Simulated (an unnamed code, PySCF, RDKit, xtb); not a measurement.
**Solving CH3AlF2Ga+, step by step**

Task: start from the formula CH3AlF2Ga+ (charge +1), draw up candidate structures, narrow them down in stages, and characterise the one that lies lowest at 298.15 K.

Plan: many cheap relaxations first (GFN2-xTB), then density-functional screening, relaxation at PBE0-D3(BJ)/def2-SVP, vibrations and a final energy. The numbers are computed, not measured.

7 further runs of the same task are left out: 7 set aside as unsound or not needed.

### Step 1. Candidates

A program enumerates the bonding patterns with one Lewis structure each (two rings at most, one unusual centre or charged pair), with their diastereomers. O–O, O–halogen and N–halogen bonds and N–N–N chains are not drawn. That gives 41 candidates.

c015 F[C](F)([AlH+])[GaH2]; c018 [F][GaH][C@H](F)[AlH+]; c032 [CH2+][AlH][Ga]([F])[F]; c044 [CH2+][Al-]([F])([F])[GaH+]; c049 [CH3][Ga+][Al]([F])[F]; c098 [CH2+][Ga]([F])[AlH][F]; c102 F[CH+][GaH][AlH][F]; c118 F[CH](F)[AlH][GaH+]; c152 F[CH](F)[GaH][AlH+]; c199 F[CH2][Ga]([F])[AlH+]; c242 [CH2+][GaH][Al]([F])[F]; c263 [CH3][Al+][Ga]([F])[F]; c274 [CH2+][Ga-]([F])([F])[AlH+]; c298 F[CH+][Al]([F])[GaH2]; c307 [F][Ga+][C@H](F)[AlH2]; c366 [F][GaH][C+](F)[AlH2]; c429 F[CH+][AlH][GaH][F]; c440 [CH3][Ga]([F])[Al+][F]; c477 F[CH2][Ga+][AlH][F]; c584 [F][AlH][CH+][GaH][F]; c596 [CH2+][Al]([F])[GaH][F]; c605 F[C](F)([AlH2])[GaH+]; c608 F[C+](F)[AlH][GaH2]; c619 [F][Al+][CH2][GaH][F]; c625 F[CH](F)[Ga+][AlH2]; c649 [F][Al]([F])[CH2][GaH+]; c767 [F][Ga]([F])[CH2][AlH+]; c775 F[CH2][GaH][Al+][F]; c788 F[CH+][Ga]([F])[AlH2]; c817 [F][Al]([F])[CH+][GaH2]; c836 F[CH2][AlH][Ga+][F]; c865 [F][AlH][CH2][Ga+][F]; c882 F[CH](F)[Al+][GaH2]; c900 [CH3][Al]([F])[Ga+][F]; c915 [F][Ga]([F])[CH+][AlH2]; c920 [F][Al+][C@H](F)[GaH2]; c951 [F][AlH][C@H](F)[GaH+]; c960 F[CH2][Al+][GaH][F]; c966 [F][AlH][C+](F)[GaH2]; c981 F[C+](F)[GaH][AlH2]; and 1 more.

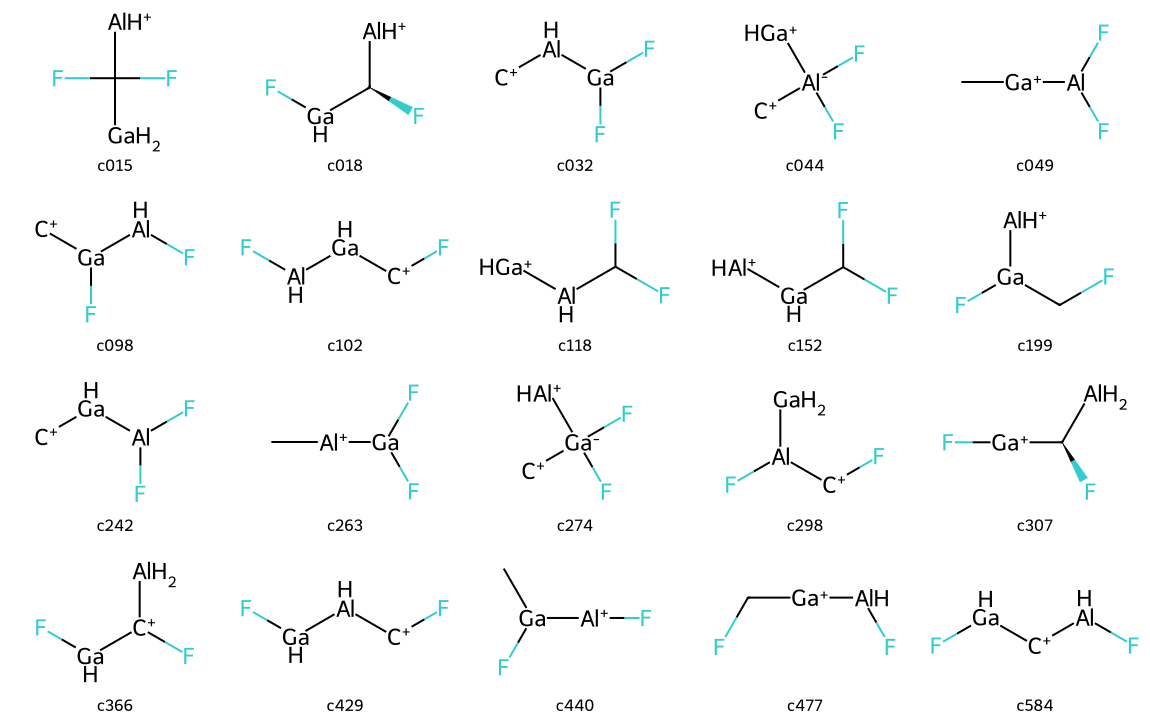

Structural formulas of the candidates (the first 20).

Candidates are built by distance geometry, with a force field where one applies, in up to four conformers (letters a to d). 16 starts with atoms placed at random are added, to find patterns that the rules miss.

### Step 2. First filter: tight binding

All 127 starts are relaxed the same way. One of them, c915b (enumerated, embedded by distance geometry), in full:

The input, start.xyz:

```xyz
8
c915b
C     -2.186880     0.519775     0.300715
Al    -0.492972     0.670247    -0.710052
F     -3.237885    -1.426771     2.322540
F     -1.627744    -2.738633    -0.097874
Ga    -2.543726    -1.540520     0.856252
H     -2.788598     1.356959     0.588303
H     -0.083118    -0.493383    -1.779184
H      0.702907     1.619782    -0.191463
```

Run with:

```
$ xtb start.xyz --gfn 2 --opt --chrg 1
```

The log of the run, shortened:

```text
* xtb version 6.7.1
[...]
          :  # basis functions                  35          :
[...]
          :  # electrons                        26          :
[...]
          :  Hamiltonian                  GFN2-xTB          :
[...]
          :  net charge                          1          :
          :  unpaired electrons                  0          :
[...]
   *** convergence criteria satisfied after 26 iterations ***
[...]
   *** GEOMETRY OPTIMIZATION CONVERGED AFTER 53 ITERATIONS ***
[...]
   *** convergence criteria satisfied after 3 iterations ***
[...]
         ::                     SUMMARY                     ::
         :::::::::::::::::::::::::::::::::::::::::::::::::::::
         :: total energy             -15.003873558837 Eh    ::
         :: gradient norm              0.000205137265 Eh/a0 ::
         :: HOMO-LUMO gap              2.213721683900 eV    ::
         ::.................................................::
         :: SCC energy               -15.073898851594 Eh    ::
         :: -> isotropic ES            0.150042015146 Eh    ::
         :: -> anisotropic ES         -0.011711363407 Eh    ::
         :: -> anisotropic XC         -0.002818673067 Eh    ::
         :: -> dispersion             -0.003479280128 Eh    ::
         :: repulsion energy           0.070025292756 Eh    ::
         :: add. restraining           0.000000000000 Eh    ::
         :: total charge               1.000000000000 e     ::
         :::::::::::::::::::::::::::::::::::::::::::::::::::::
[...]
        13        2.0000           -0.6106590             -16.6169 (HOMO)
        14                         -0.5293062             -14.4032 (LUMO)
[...]
          | TOTAL ENERGY              -15.003873558837 Eh   |
          | GRADIENT NORM               0.000205137265 Eh/α |
          | HOMO-LUMO GAP               2.213721683900 eV   |
           -------------------------------------------------
[...]
```

### Step 3. The minima found

127 of the 127 relaxations converged; 53 ended on a minimum already found. 74 distinct structures remain, the lowest 22 here:

```tsv
label	start	SMILES after	spin	energy (kcal/mol)	note
c737	random	[CH3][Al]([F])[F].[Ga] ‡	singlet	-47.3	fell apart
c900c	drawn	[CH3][Al]([F])[Ga+][F]	singlet	0.0	
c900b	drawn	[CH3][Al]([F])[Ga+][F]	singlet	0.0	
c263b	drawn	[CH3][Al]([F])[Ga+][F]	singlet	0.0	bonds changed
c111	random	[F][CH2][AlH][F].[Ga] ‡	singlet	5.8	fell apart
c440a	drawn	[CH3][Ga+][Al]([F])[F]	singlet	8.0	bonds changed
c049c	drawn	[CH3][Ga+][Al]([F])[F]	singlet	8.1	
c242c	drawn	[CH3][Ga+][Al]([F])[F]	singlet	8.1	bonds changed
c049a	drawn	[CH3][Ga+][Al]([F])[F]	singlet	8.1	
c870	random	[F][AlH]1[CH2][F]1.[Ga] ‡	singlet	12.8	loosely bound
c414	random	[F][CH2][AlH][F].[Ga] ‡	singlet	14.1	loosely bound
c822	random	[CH3][F].[F][Al].[Ga] ‡	singlet	17.9	fell apart
c032a	drawn	[CH2][AlH]([F])[F].[Ga] ‡	singlet	22.7	fell apart
c619c	drawn	[F][Al]1([F])[CH2][GaH]1 ‡	singlet	29.8	bonds changed
c767a	drawn and random	[F][AlH][CH2][Ga+][F]	singlet	37.3	bonds changed
c865c	drawn	[F][AlH][CH2][Ga+][F]	singlet	37.3	
c098b	drawn	[CH2][Ga].[F][AlH][F] ‡	singlet	37.6	loosely bound
c098a	drawn	[CH2][Ga].[F][AlH][F] ‡	singlet	39.7	fell apart
c228	random	[F][Al]([FH])[CH2][Ga] ‡	singlet	49.1	
c619b	drawn	[F][Al+][CH2][GaH][F]	singlet	54.7	
c596a	drawn	[F][Al+][CH2][GaH][F]	singlet	54.9	bonds changed
c418	random	[CH2][Al][F].[FH].[Ga] ‡	singlet	56.0	fell apart
```

‡ marks the bonded skeleton alone, with all bonds drawn single: no Lewis structure was assigned that passes a check against the bond lengths.

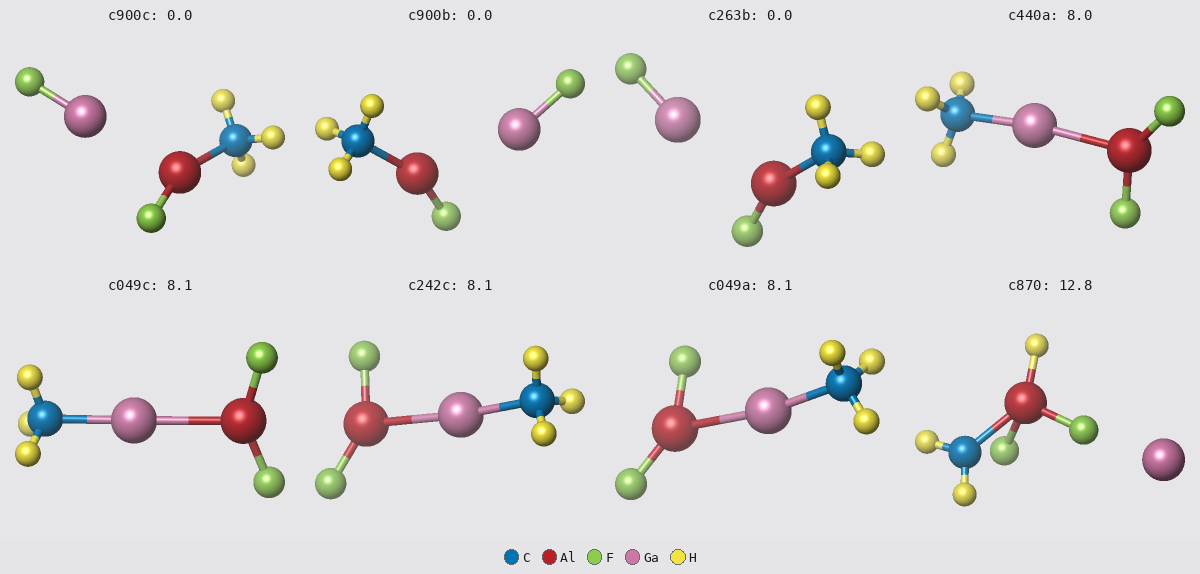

The 8 lowest minima that did not fall apart, with their GFN2-xTB energies in kcal/mol.

### Step 4. Second filter: single points

A choice of the minima (the low ones first, few conformers of a pattern, up to a cap) and the lowest that fell apart get a single point at r2SCAN-D4/def2-SVP on the tight-binding geometry, and one at HF/STO-3G for comparison. The lowest singlets are also tried as triplets at the same geometry (label ending in t). Within 30 kcal/mol but not screened, among others: c263b, c242c, c049a. The first, c900c:

The input, input.yaml:

```yaml
crystal:
  periodic: [false, false, false]
  atoms:
    - symbol: C
      position_ang: [-0.367729, 0.446018, 0.281977]
    - symbol: Al
      position_ang: [0.883686, -0.834152, 1.055496]
    - symbol: F
      position_ang: [2.051640, -1.974385, 1.055614]
    - symbol: F
      position_ang: [0.056358, -1.589232, 5.327746]
    - symbol: Ga
      position_ang: [0.838215, -1.234730, 3.811762]
    - symbol: H
      position_ang: [0.168183, 1.212159, -0.293323]
    - symbol: H
      position_ang: [-0.929807, 0.927872, 1.090901]
    - symbol: H
      position_ang: [-1.070908, -0.060099, -0.393109]
basis:
  gaussian:
    orbitals: def2-SVP
hamiltonian:
  xc: {name: r2SCAN}
  dispersion: d4
output:
  orbitals: {seedname: orbitals}
total_charge: 1
scf:
  lower_state_search: "off"
```

Run with:

```
$ dft run input.yaml --threads 2 --pin off --max-ram 4350MiB --events-out events.jsonl --progress --plain --runs-dir runs
```

The log of the run, shortened:

```text
Warning: RAYON_NUM_THREADS=2 ignored (pool sized by the plan → 2); use --threads N
Functional definition: r2SCAN
  name "r2SCAN"
[...]
1176 factors; their error is unknown
[...]
mean field -65472.69734902 eV, -2406.0772485883 hartree, gradient 5.5e-6 eV, S^2 0.000000; 0 other end points of the search recorded, 0 dependent functions left out
reference -65472.69736293 eV, -2406.0772490995 hartree; 35, 35 occupied and 72, 72 virtual orbitals, 1176 factors
Total energy: -65472.72856125 eV, -2406.0783956166 hartree
Checks for a lower state left out: stability, starts, cluster_reference, orbital_swaps, neighbouring_geometries, increment
```

Wall time 1.6 s (2 threads of Intel Xeon Platinum 8259CL at 2.50GHz (Skylake/Cascade Lake), shared host).

Relative energies in kcal/mol, each column from its lowest structure that stays in one piece:

```tsv
label	SMILES	spin	GFN2-xTB	HF/STO-3G	r2SCAN-D4/def2-SVP
c737	[CH3][Al]([F])[F].[Ga] ‡	singlet	-47.3	14.4	-30.5
c619c	[F][Al]1([F])[CH2][GaH]1 ‡	singlet	29.8	0.0	0.0
c049c	[CH3][Ga+][Al]([F])[F]	singlet	8.1	18.1	0.6
c440a	[CH3][Ga+][Al]([F])[F]	singlet	8.0	23.4	1.8
c900b	[CH3][Al]([F])[Ga+][F]	singlet	0.0	23.5	16.6
c900c	[CH3][Al]([F])[Ga+][F]	singlet	0.0	23.8	17.2
c870	[F][AlH]1[CH2][F]1.[Ga] ‡	singlet	12.8	58.7	36.8
c414	[F][CH2][AlH][F].[Ga] ‡	singlet	14.1	71.9	47.5
c049ct	[CH3][Ga+][Al]([F])[F]	triplet	–	–	77.1
c619ct	[F][Al]1([F])[CH2][GaH]1 ‡	triplet	–	–	107.6
```

‡ marks the bonded skeleton alone, with all bonds drawn single: no Lewis structure was assigned that passes a check against the bond lengths.

Measured from c619c, GFN2-xTB misplaces c414 by 63 kcal/mol against r2SCAN-D4/def2-SVP, so minima dropped on its energies alone could hide the lowest isomer.

### Step 5. A second chance for lost patterns

Some ordinary bonding patterns rearranged or fell apart under GFN2-xTB. Their starts are relaxed at r2SCAN-D4/def2-SVP instead (label ending in r). The first, c015ar:

The input, input.yaml:

```yaml
crystal:
  periodic: [false, false, false]
  atoms:
    - symbol: C
      position_ang: [-1.240011, 1.526027, 2.241443]
    - symbol: Al
      position_ang: [0.028881, 2.925984, 2.931974]
    - symbol: F
      position_ang: [-2.408743, 1.619117, 2.934367]
    - symbol: F
      position_ang: [-1.429617, 1.594818, 0.895904]
    - symbol: Ga
      position_ang: [-0.575638, -0.427029, 2.828141]
    - symbol: H
      position_ang: [1.132974, 4.074632, 3.218608]
    - symbol: H
      position_ang: [0.127119, -1.213830, 3.734251]
    - symbol: H
      position_ang: [-1.701056, -1.106212, 1.921931]
basis:
  gaussian:
    orbitals: def2-SVP
total_charge: 1
hamiltonian:
  xc: r2scan
  dispersion: d4
scf:
  lower_state_search: off
relax:
  f_tol: 0.01
output: {orbitals: {seedname: orbitals}}
```

Run with:

```
$ dft run input.yaml --threads 2 --pin off --max-ram 4350MiB --events-out events.jsonl --progress --plain --runs-dir runs
```

The log of the run, shortened:

```text
Warning: RAYON_NUM_THREADS=2 ignored (pool sized by the plan → 2); use --threads N
[...]
[... 2 set-up lines as earlier in the session ...]
[...]
1176 factors; their error is unknown
[...]
mean field -65466.09309752 eV, -2405.8345468223 hartree, gradient 5.7e-6 eV, S^2 0.000000; 0 other end points of the search recorded, 0 dependent functions left out
[...]
reference -65466.09311152 eV, -2405.8345473367 hartree; 35, 35 occupied and 72, 72 virtual orbitals, 1176 factors
[...]
Atom 4 at    -0.689393    -0.325950     2.693610 Å, force     0.001792    -0.001677     0.001591 eV/Å
Atom 5 at     1.434833     3.201081     3.313507 Å, force     0.000603     0.000081    -0.000036 eV/Å
Atom 6 at     0.165361    -0.288476     3.987327 Å, force    -0.000304     0.000167     0.000075 eV/Å
Atom 7 at    -1.338968    -1.364385     1.763856 Å, force    -0.000565     0.000803    -0.000815 eV/Å
Dipole moment:     0.825885     1.019059     0.301670 e Å
Checks for a lower state left out: stability, starts, cluster_reference, orbital_swaps, neighbouring_geometries, increment
```

Run time: 49 s. Hardware: 2 threads of Intel Xeon Platinum 8259CL at 2.50GHz (Skylake/Cascade Lake), shared host.

Energies at r2SCAN-D4/def2-SVP after that relaxation, from the lowest structure of the screen (which was not relaxed at this level):

```tsv
label	SMILES	spin	energy (kcal/mol)
c015ar	F[C](F)([AlH+])[GaH2]	singlet	149.3
c018ar	[F][CH]1[AlH][F][GaH]1 ‡	singlet	67.7
c118ar	[F][CH]1[F][GaH][AlH]1 ‡	singlet	111.2
c307ar	[F][CH]1[AlH][H][Ga]1[F] ‡	singlet	104.6
```

‡ marks the bonded skeleton alone, with all bonds drawn single: no Lewis structure was assigned that passes a check against the bond lengths.

[end of part 1 of 3]
